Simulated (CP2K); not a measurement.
# CuNH4O (SMILES [NH2][Cu-][OH2+]): a chain of runs, part 2 of 3

CP2K 2026.2. Earlier steps stand in the parts before.

### 3 The doublet cation: energy and gradient at GFN1-xTB (run 2)

Input file qs.inp:

```
&force_eval
   method QS
   &dft
      charge 1
      multiplicity 2
      lsd T
      &qs
         method XTB
         eps_default 1.0E-10
         &xtb
            gfn_type 1
            check_atomic_charges F
         &end xtb
      &end qs
      &poisson
         periodic NONE
         poisson_solver ANALYTIC
      &end poisson
      &scf
         scf_guess ATOMIC
         eps_scf 1.0E-07
         max_scf 150
         &diagonalization
            algorithm STANDARD
         &end diagonalization
         &mixing
            method BROYDEN_MIXING
            alpha 0.4
            nbuffer 8
         &end mixing
      &end scf
      &print
         &moments
            periodic F
            reference COM
            max_moment 1
         &end moments
         &mo ON
            energies T
            occupation_numbers T
            ndigits 6
            &each
               qs_scf 0
            &end each
            add_last NUMERIC
         &end mo
         &hirshfeld OFF
         &end hirshfeld
      &end print
   &end dft
   &subsys
      &cell
         abc [angstrom] 20.1 20.4 17.9
         periodic NONE
      &end cell
      &coord
         UNIT bohr
         N     16.6422813    21.8023127    15.5901782
         Cu    18.8249169    19.1748658    16.2928690
         O     21.2230606    16.2608155    17.0651944
         H     16.8222059    23.0973457    14.2049844
         H     15.0399617    22.2339053    16.5254358
         H     21.3373871    14.8371129    15.9582382
         H     22.8475466    16.5611591    17.7975313
      &end coord
      &topology
         &center_coordinates
         &end center_coordinates
      &end topology
   &end subsys
   &print
      &forces ON
      &end forces
   &end print
&end force_eval

&global
   project_name qs
   run_type ENERGY_FORCE
   print_level MEDIUM
&end global
```

Started as:

```console
$ OMP_NUM_THREADS=1 cp2k.psmp -i qs.inp -o qs.out
```

Standard output, cut to the lines that bear on the results:

```text
CP2K| version string:                                       CP2K version 2026.2
[...]
 GLOBAL| Method name                                                        CP2K
[...]
 GLOBAL| Run type                                                   ENERGY_FORCE
[...]
                             - Atoms:                                          7
[...]
                             - Spherical basis functions:                     25
[...]
 Number of electrons:                                                         13
[...]
     1 NoMix/Diag. 0.40E+00    0.0     0.61635265       -13.9376581100 -1.39E+01
[...]
    73 Broy./Diag. 0.40E+00    0.0     0.00000007       -14.0654902347  1.92E-07
  *** SCF run converged in    73 steps ***
[...]
 TB_DIPOLE| Moment [Debye]          1.91447590      -1.30379930      -0.33705906
 TB_DIPOLE| Derivative [a.u.]       0.00000000       0.00000000       0.00000000
[...]
 ENERGY| Total FORCE_EVAL ( QS ) energy [hartree]            -14.065490155370300
[...]
```

Wall time 1.2 s (1 thread of Intel Xeon Platinum 8375C at 2.90GHz (Ice Lake), shared host); peak memory 0.19 GiB.

### 4 The doublet cation: a geometry optimisation at GFN1-xTB (run 3)

Input file molecule.inp:

```
&FORCE_EVAL
  METHOD Quickstep
  &DFT
    CHARGE 1
    MULTIPLICITY 2
    UNRESTRICTED_KOHN_SHAM T
    # Quickstep
    &QS
      METHOD XTB
      EPS_DEFAULT 1.0E-10
      &XTB
        GFN_TYPE 1
        CHECK_ATOMIC_CHARGES F
      &END XTB
    &END QS
    # cluster boundary conditions
    &POISSON
      PERIODIC NONE
      POISSON_SOLVER ANALYTIC
    &END POISSON
    # self-consistent field
    &SCF
      SCF_GUESS ATOMIC
      EPS_SCF 1.0E-07
      MAX_SCF 150
      &DIAGONALIZATION
        ALGORITHM STANDARD
      &END DIAGONALIZATION
      &MIXING
        METHOD BROYDEN_MIXING
        ALPHA 0.4
        NBUFFER 8
      &END MIXING
    &END SCF
    &PRINT
      &MOMENTS
        PERIODIC F
        REFERENCE COM
        MAX_MOMENT 1
      &END MOMENTS
      &MULLIKEN OFF
      &END MULLIKEN
      &HIRSHFELD OFF
      &END HIRSHFELD
    &END PRINT
  &END DFT
  &SUBSYS
    # vacuum box
    &CELL
      ABC 20.1 20.4 17.9
      PERIODIC NONE
    &END CELL
    &COORD
      UNIT bohr
      N     16.6422813    21.8023127    15.5901782
      Cu    18.8249169    19.1748658    16.2928690
      O     21.2230606    16.2608155    17.0651944
      H     16.8222059    23.0973457    14.2049844
      H     15.0399617    22.2339053    16.5254358
      H     21.3373871    14.8371129    15.9582382
      H     22.8475466    16.5611591    17.7975313
    &END COORD
    &TOPOLOGY
      &CENTER_COORDINATES
      &END CENTER_COORDINATES
    &END TOPOLOGY
  &END SUBSYS
&END FORCE_EVAL
# ionic moves
&MOTION
  &GEO_OPT
    OPTIMIZER BFGS
    MAX_ITER 100
    MAX_FORCE 4.5E-04
    RMS_FORCE 3.0E-04
  &END GEO_OPT
  &PRINT
    &TRAJECTORY
      &EACH
        GEO_OPT 1
      &END EACH
    &END TRAJECTORY
    &FORCES ON
      &EACH
        GEO_OPT 1
      &END EACH
    &END FORCES
    &RESTART OFF
    &END RESTART
    &RESTART_HISTORY OFF
    &END RESTART_HISTORY
  &END PRINT
&END MOTION
&GLOBAL
  PROJECT_NAME molecule
  RUN_TYPE GEO_OPT
  PRINT_LEVEL LOW
&END GLOBAL
```

Started as:

```console
$ OMP_NUM_THREADS=1 cp2k.psmp molecule.inp > molecule.out
```

Standard output:

```text
CP2K| version string:                                       CP2K version 2026.2
 CP2K| Input file name                                              molecule.inp

 GLOBAL| Basis set file name                                           BASIS_SET
 GLOBAL| Potential file name                                           POTENTIAL
 GLOBAL| Coordinate file name                                      __STD_INPUT__
 GLOBAL| Method name                                                        CP2K
 GLOBAL| Project name                                                   molecule
 GLOBAL| Run type                                                        GEO_OPT
 GLOBAL| FFT library                                                       FFTW3
 GLOBAL| Diagonalization library                                       ScaLAPACK
 GLOBAL| Global print level                                                  LOW
 GLOBAL| Total number of message passing processes                             1
 GLOBAL| Number of threads for this process                                    1
 GLOBAL| CPU model name            Intel(R) Xeon(R) Platinum 8375C CPU @ 2.90GHz

 GENERATE|  Preliminary Number of Bonds generated:                             0
 GENERATE|  Achieved consistency in connectivity generation.

 TOTAL NUMBERS AND MAXIMUM NUMBERS

  Total number of            - Atomic kinds:                                   4
                             - Atoms:                                          7
                             - Shell sets:                                    15
                             - Shells:                                        15
                             - Primitive Cartesian functions:                106
                             - Cartesian basis functions:                     26
                             - Spherical basis functions:                     25

  Maximum angular momentum of the orbital basis functions:                     2

 SCF PARAMETERS         Density guess:                                    ATOMIC
                        --------------------------------------------------------
                        max_scf:                                             150
                        max_scf_history:                                       0
                        max_diis:                                              4
                        --------------------------------------------------------
                        eps_scf:                                        1.00E-07
                        eps_scf_history:                                0.00E+00
                        eps_diis:                                       1.00E-01
                        eps_eigval:                                     1.00E-05
                        --------------------------------------------------------
                        level_shift [a.u.]:                             0.000000
                        --------------------------------------------------------
                        Mixing method:                            BROYDEN_MIXING
                                                charge density mixing in g-space
                        --------------------------------------------------------
                        No outer SCF

 BFGS| Use rational function optimization for step estimation:                NO
 BFGS| Use model Hessian for initial guess:                                  YES
 BFGS| Restart Hessian:                                                       NO
 BFGS| Trust radius:                                                       0.472

 *******************************************************************************
 ***                     STARTING GEOMETRY OPTIMIZATION                      ***
 ***                                   BFGS                                  ***
 *******************************************************************************

 Extrapolation method: initial_guess

 Spin 1

 Number of electrons:                                                         13
 Number of occupied orbitals:                                                 13
 Number of molecular orbitals:                                                13

 Spin 2

 Number of electrons:                                                         12
 Number of occupied orbitals:                                                 12
 Number of molecular orbitals:                                                12

 Number of orbital functions:                                                 25
 Number of independent orbital functions:                                     25

 SCF WAVEFUNCTION OPTIMIZATION

  Step     Update method      Time    Convergence         Total energy    Change
  ------------------------------------------------------------------------------
[... 80 lines left out ...]
  Dispersion energy:                                           -0.00124886070209
[... 72 lines left out ...]
  *** SCF run converged in    26 steps ***
[... 12 lines left out ...]
 TB_DIPOLE| Moment [a.u.]           0.76863512      -0.59055786      -0.06723230
[... 27 lines left out ...]
 OPT| Maximum gradient is converged                                           NO
[... 73 lines left out ...]
  Dispersion energy:                                           -0.00126149144867
[... 26 lines left out ...]
 OPT| Maximum step size is converged                                          NO
[... 77 lines left out ...]
  Core Hamiltonian energy:                                    -14.28714409446983
[... 11 lines left out ...]
 TB_DIPOLE| Moment [Debye]          1.96001120      -1.72992860       0.14304201
[... 29 lines left out ...]
 OPT| Convergence limit for RMS gradient                            0.0003000000
[... 105 lines left out ...]
  Total energy:                                               -14.06906707499353
[... 26 lines left out ...]
 OPT| Convergence limit for RMS step size                           0.0015000000
[... 84 lines left out ...]
  Repulsive potential energy:                                   0.06105302927729
[... 11 lines left out ...]
 TB_DIPOLE| Derivative [a.u.]       0.00000000       0.00000000       0.00000000
[... 29 lines left out ...]
 OPT| RMS gradient is converged                                               NO
[... 103 lines left out ...]
 TB_DIPOLE| Dipole type                                             non-periodic
[... 25 lines left out ...]
 OPT| RMS step size is converged                                              NO
[... 116 lines left out ...]
  Electronic energy:                                            0.14093342068728
[... 17 lines left out ...]
 OPT| Total energy [hartree]                                      -14.0697312903
[... 49 lines left out ...]
  Step     Update method      Time    Convergence         Total energy    Change
[... 95 lines left out ...]
 TB_DIPOLE| Ref. Point [Bohr]      19.02442811      19.46127582      17.21185073
[... 27 lines left out ...]
 OPT| Convergence limit for maximum gradient                        0.0004500000
[... 130 lines left out ...]
  DFTB3 3rd order energy:                                       0.00319537415313
[... 26 lines left out ...]
 OPT| Convergence limit for maximum step size                       0.0030000000
[... 69 lines left out ...]
  *** SCF run converged in    27 steps ***
[... 12 lines left out ...]
 TB_DIPOLE| Moment [a.u.]           0.81759484      -0.71661311       0.25349128
[... 27 lines left out ...]
 OPT| Maximum gradient is converged                                           NO
[... 76 lines left out ...]
  Dispersion energy:                                           -0.00126713883595
[... 26 lines left out ...]
 OPT| Maximum step size is converged                                          NO
[... 61 lines left out ...]
  Core Hamiltonian energy:                                    -14.29203308137325
[... 11 lines left out ...]
 TB_DIPOLE| Moment [Debye]          2.05653612      -1.84375410       0.66512257
[... 29 lines left out ...]
 OPT| Convergence limit for RMS gradient                            0.0003000000
[... 62 lines left out ...]
  Total energy:                                               -14.06991542703723
[... 26 lines left out ...]
 OPT| Convergence limit for RMS step size                           0.0015000000
[... 60 lines left out ...]
  Repulsive potential energy:                                   0.07886578044005
[... 11 lines left out ...]
 TB_DIPOLE| Derivative [a.u.]       0.00000000       0.00000000       0.00000000
[... 29 lines left out ...]
 OPT| RMS gradient is converged                                              YES
[... 61 lines left out ...]
 TB_DIPOLE| Dipole type                                             non-periodic
[... 25 lines left out ...]
 OPT| RMS step size is converged                                              NO
[... 63 lines left out ...]
  Electronic energy:                                            0.14141603959536
[... 17 lines left out ...]
 OPT| Total energy [hartree]                                      -14.0699287134
[... 7 lines left out ...]
 OPT|
 OPT| Maximum step size                                             0.0024578026
 OPT| Convergence limit for maximum step size                       0.0030000000
 OPT| Maximum step size is converged                                         YES
 OPT|
 OPT| RMS step size                                                 0.0012441262
 OPT| Convergence limit for RMS step size                           0.0015000000
 OPT| RMS step size is converged                                             YES
 OPT|
 OPT| Maximum gradient                                              0.0001567807
 OPT| Convergence limit for maximum gradient                        0.0004500000
 OPT| Maximum gradient is converged                                          YES
 OPT|
 OPT| RMS gradient                                                  0.0000794272
 OPT| Convergence limit for RMS gradient                            0.0003000000
 OPT| RMS gradient is converged                                              YES
 OPT| **************************************************************************
 OPT| Estimated peak process memory after this step [MiB]                    202

 *******************************************************************************
 ***                    GEOMETRY OPTIMIZATION COMPLETED                      ***
 *******************************************************************************

 write_final_structure: Optimization converged, writing XYZ file gladly:
  molecule-FINAL-1_16.xyz

 write_final_structure: Optimization converged, writing CIF file gladly:
  molecule-FINAL-1_16.cif

 write_final_structure: Done!

                    Reevaluating energy at the minimum

 Extrapolation method: ASPC

 Spin 1

 Number of electrons:                                                         13
 Number of occupied orbitals:                                                 13
 Number of molecular orbitals:                                                13

 Spin 2

 Number of electrons:                                                         12
 Number of occupied orbitals:                                                 12
 Number of molecular orbitals:                                                12

 Number of orbital functions:                                                 25
 Number of independent orbital functions:                                     25

 SCF WAVEFUNCTION OPTIMIZATION

  Step     Update method      Time    Convergence         Total energy    Change
  ------------------------------------------------------------------------------
     1 NoMix/Diag. 0.40E+00    0.0     0.00167777       -14.0699277050 -1.41E+01
     2 Mixing/Diag.0.40E+00    0.0     0.39877926       -14.0764167984 -6.49E-03
     3 Broy./Diag. 0.40E+00    0.0     0.35657572       -14.1135015029 -3.71E-02
     4 Broy./Diag. 0.40E+00    0.0     0.03072792       -14.0730534624  4.04E-02
     5 Broy./Diag. 0.40E+00    0.0     0.10790852       -14.0766710052 -3.62E-03
     6 Broy./Diag. 0.40E+00    0.0     0.04334034       -14.0659062632  1.08E-02
     7 Broy./Diag. 0.40E+00    0.0     0.00719285       -14.0717569551 -5.85E-03
     8 Broy./Diag. 0.40E+00    0.0     0.00437435       -14.0709053840  8.52E-04
     9 Broy./Diag. 0.40E+00    0.0     0.00265453       -14.0697464157  1.16E-03
    10 Broy./Diag. 0.40E+00    0.0     0.00014049       -14.0699045604 -1.58E-04
    11 Broy./Diag. 0.40E+00    0.0     0.00007535       -14.0699349547 -3.04E-05
    12 Broy./Diag. 0.40E+00    0.0     0.00006248       -14.0699244930  1.05E-05
    13 Broy./Diag. 0.40E+00    0.0     0.00021812       -14.0699590099 -3.45E-05
    14 Broy./Diag. 0.40E+00    0.0     0.00001052       -14.0699347347  2.43E-05
    15 Broy./Diag. 0.40E+00    0.0     0.00000445       -14.0699315402  3.19E-06
    16 Broy./Diag. 0.40E+00    0.0     0.00000138       -14.0699297001  1.84E-06
    17 Broy./Diag. 0.40E+00    0.0     0.00000106       -14.0699288675  8.33E-07
    18 Broy./Diag. 0.40E+00    0.0     0.00000024       -14.0699287509  1.17E-07
    19 Broy./Diag. 0.40E+00    0.0     0.00000010       -14.0699287289  2.20E-08

  *** SCF run converged in    19 steps ***

  Core Hamiltonian energy:                                    -14.29227649066654
  Repulsive potential energy:                                   0.07900057344003
  Electronic energy:                                            0.14141589551352
  DFTB3 3rd order energy:                                       0.00319988468251
  Dispersion energy:                                           -0.00126859184037
  Correction for halogen bonding:                               0.00000000000000

  Total energy:                                               -14.06992872887085

 TB_DIPOLE| Dipole type                                             non-periodic
 TB_DIPOLE| Ref. Point [Bohr]      19.07434993      19.50333649      17.18922356
 TB_DIPOLE| Moment [a.u.]           0.78452061      -0.74089255       0.26193859
 TB_DIPOLE| Moment [Debye]          1.99405231      -1.88316085       0.66578144
 TB_DIPOLE| Derivative [a.u.]       0.00000000       0.00000000       0.00000000

 ENERGY| Total FORCE_EVAL ( QS ) energy [hartree]            -14.069928728870849

 MEMORY| Estimated peak process memory [MiB]                                 202

 -------------------------------------------------------------------------------
 -                                                                             -
 -                                T I M I N G                                  -
 -                                                                             -
 -------------------------------------------------------------------------------
 SUBROUTINE                       CALLS  ASD         SELF TIME        TOTAL TIME
                                MAXIMUM       AVERAGE  MAXIMUM  AVERAGE  MAXIMUM
 CP2K                                 1  1.0    0.006    0.006    1.832    1.832
 cp_geo_opt                           1  2.0    0.000    0.000    1.758    1.758
 geoopt_bfgs                          1  3.0    0.003    0.003    1.758    1.758
 cp_eval_at                          18  4.0    0.002    0.002    1.745    1.745
 qs_energies                         18  5.9    0.001    0.001    1.715    1.715
 qs_forces                           17  5.0    0.001    0.001    1.702    1.702
 scf_env_do_scf                      18  6.9    0.001    0.001    1.572    1.572
 scf_env_do_scf_inner_loop          770  8.0    0.035    0.035    1.571    1.571
 qs_scf_new_mos                     770  9.0    0.009    0.009    1.318    1.318
 cp_dbcsr_plus_fm_fm_t             1610 10.9    0.012    0.012    0.737    0.737
 calculate_dm_sparse               1576 10.0    0.003    0.003    0.725    0.725
 dbcsr_multiply_generic            1726 11.9    0.043    0.043    0.617    0.617
 eigensolver                       1541 10.0    0.053    0.053    0.353    0.353
 make_m2s                          3452 12.9    0.019    0.019    0.287    0.287
 copy_dbcsr_to_fm                  1675 10.0    0.013    0.013    0.268    0.268
 -------------------------------------------------------------------------------

 -------------------------------------------------------------------------------
```

Wall time 2.8 s (1 thread of Intel Xeon Platinum 8375C at 2.90GHz (Ice Lake), shared host); peak memory 0.19 GiB.

Step by step:

```tsv
step	energy from the first frame kept (eV)	largest force (eV/Å)
1	0.0000	0.5486
2	-0.0205	1.1970
3	-0.0374	0.2449
4	-0.0494	0.2341
5	0.5129	4.2046
6	-0.0630	0.1925
7	-0.0675	0.1311
8	-0.0702	0.0532
9	-0.0707	0.0444
10	-0.0716	0.0245
11	-0.0719	0.0354
12	-0.0722	0.0464
13	-0.0725	0.0410
14	-0.0727	0.0212
15	-0.0728	0.0161
16	-0.0729	0.0106
17	-0.0729	0.0106
```

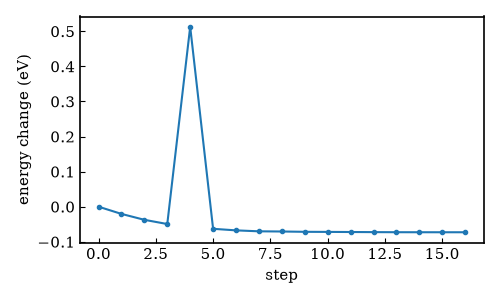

Energy along the run.

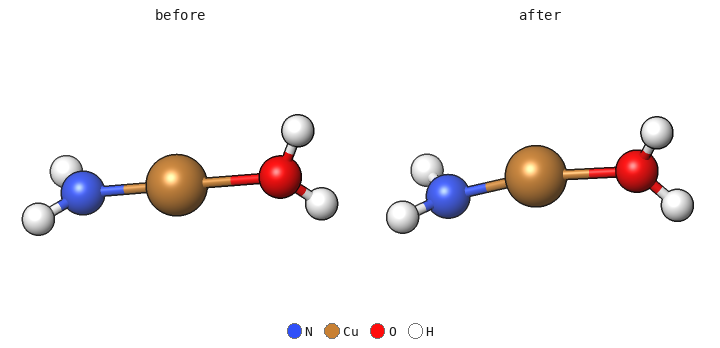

Before and after, at one scale.

After the run. Bond lengths: N1–Cu2 1.788 Å, Cu2–O3 1.934 Å, N1–H4 1.014 Å, N1–H5 1.014 Å, O3–H6 0.963 Å, O3–H7 0.963 Å. Angles: N1–Cu2–O3 169.6°, Cu2–N1–H4 125.6°, Cu2–N1–H5 125.4°, Cu2–O3–H6 127.9°, Cu2–O3–H7 126.2°, H4–N1–H5 104.2°, H6–O3–H7 105.9°.

(Continued in part 3 of 3.)
